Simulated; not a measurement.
# FGeH4NSi: vertical spin-state energies from a Python script

Which spin state of FGeH4NSi lies lowest at this geometry? Wanted for FGeH4NSi: vertical spin-state energies. SMILES: [F][GeH]1[NH][SiH2]1.

Computed with the Python package of the program. Level of theory: PBE/def2-TZVP.

## (1) Starting point

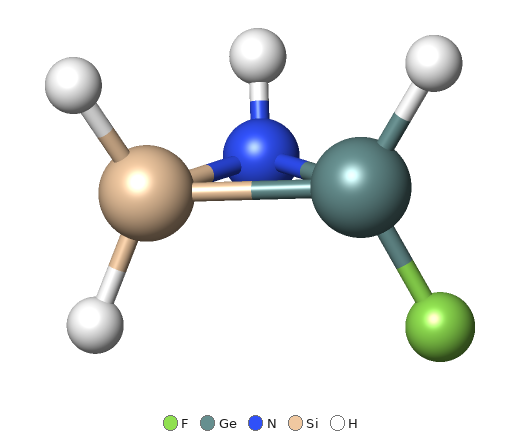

The starting structure, viewed from a chosen angle; fluorine green, germanium teal, nitrogen blue, silicon light orange, hydrogen white.

No structure file is read: the coordinates are typed or built in the script.

## (2) The code

The input, fgeh4nsi_spin.py:

```python
"""Gap between spin states of FGeH4NSi at one geometry."""

import dft as az

BASIS = "def2-TZVP"
FUNCTIONAL = "PBE"

geometry_ang = [
    ("F", [-1.0506, 2.1778, 0.6117]),
    ("Ge", [-0.2248, 1.0838, -0.4118]),
    ("N", [0.7933, -0.0326, 0.6615]),
    ("Si", [-0.395, -1.1246, 0.1587]),
    ("H", [0.646, 1.5959, -1.6068]),
    ("H", [1.671, -0.2701, 0.1145]),
    ("H", [-1.3921, -1.3973, 1.2572]),
    ("H", [0.0444, -2.0901, -0.8409]),
]
fgeh4nsi = az.Crystal.molecule()
for symbol, xyz in geometry_ang:
    fgeh4nsi = fgeh4nsi.atom(symbol, xyz)

setup = fgeh4nsi.calculation()
setup = setup.basis(gaussian=BASIS).functional(FUNCTIONAL)
found = {}
for unpaired in [0, 2]:
    report = setup.spin("collinear", total=unpaired).run(threads=1, backend="cpu").report
    s = unpaired / 2
    found[unpaired] = report["free_energy_ev"]
    print(f"2S+1 = {unpaired + 1}: E = {found[unpaired]:.5f} eV, <S^2> = {abs(report['mean_field']['state']['spin_squared']):.3f} (pure state {s * (s + 1):.2f})")
lowest = min(found, key=found.get)
for unpaired, e in found.items():
    print(f"multiplicity {unpaired + 1}: {23.060548 * (e - found[lowest]):.1f} kcal/mol above the lowest")
```

## (3) The calls as engine input

The package turns the script's settings into the engine's input (first run):

```yaml
crystal:
  periodic: [false, false, false]
  atoms:
    - { symbol: F, position_ang: [-1.0506, 2.1778, 0.6117] }
    - { symbol: Ge, position_ang: [-0.2248, 1.0838, -0.4118] }
    - { symbol: "N", position_ang: [0.7933, -0.0326, 0.6615] }
    - { symbol: Si, position_ang: [-0.395, -1.1246, 0.1587] }
    - { symbol: H, position_ang: [0.646, 1.5959, -1.6068] }
    - { symbol: H, position_ang: [1.671, -0.2701, 0.1145] }
    - { symbol: H, position_ang: [-1.3921, -1.3973, 1.2572] }
    - { symbol: H, position_ang: [0.0444, -2.0901, -0.8409] }
basis:
  gaussian:
    orbitals: def2-TZVP
hamiltonian:
  xc: pbe
magnetization:
  spin_polarized: true
  initial_magnetization: 0.0
```

## (4) Running it

Run with:

```bash
python fgeh4nsi_spin.py
```

Log:

```text
2S+1 = 1: E = -68652.82060 eV, <S^2> = 0.000 (pure state 0.00)
2S+1 = 3: E = -68649.94705 eV, <S^2> = 2.005 (pure state 2.00)
multiplicity 1: 0.0 kcal/mol above the lowest
multiplicity 3: 66.3 kcal/mol above the lowest
```

It took 20 s on 1 thread of Arm Neoverse V1, shared host; peak memory 0.35 GiB.

## (5) What changed from run to run

The engine's inputs for the other runs:

Run 2, against run 1:

```diff
@@ -19 +19 @@
-  initial_magnetization: 0.0
+  initial_magnetization: 2.0
```

## (6) What each run gave

The 2 runs, in the order started:

```csv
run,2S+1,energy from run 1 (eV),<S²>,SCF cycles,CPU time (s)
1,1,0.0000,0.00,20,8.5
2,3,2.8736,2.01,29,11
```

## (7) Results

| quantity | value |
| --- | --- |
| runs compared | 2 |
| lowest | run 1 (2S+1 = 1) |
| next above it by | 2.874 eV |

What this shows: In order: multiplicity 1 (+0.00 eV) and multiplicity 3 (+2.87 eV), all at the one geometry. The geometry is a force-field or estimated start, not a minimum of this method, and the basis set is short of its limit. All parts are taken at fixed geometry, without zero-point energy.
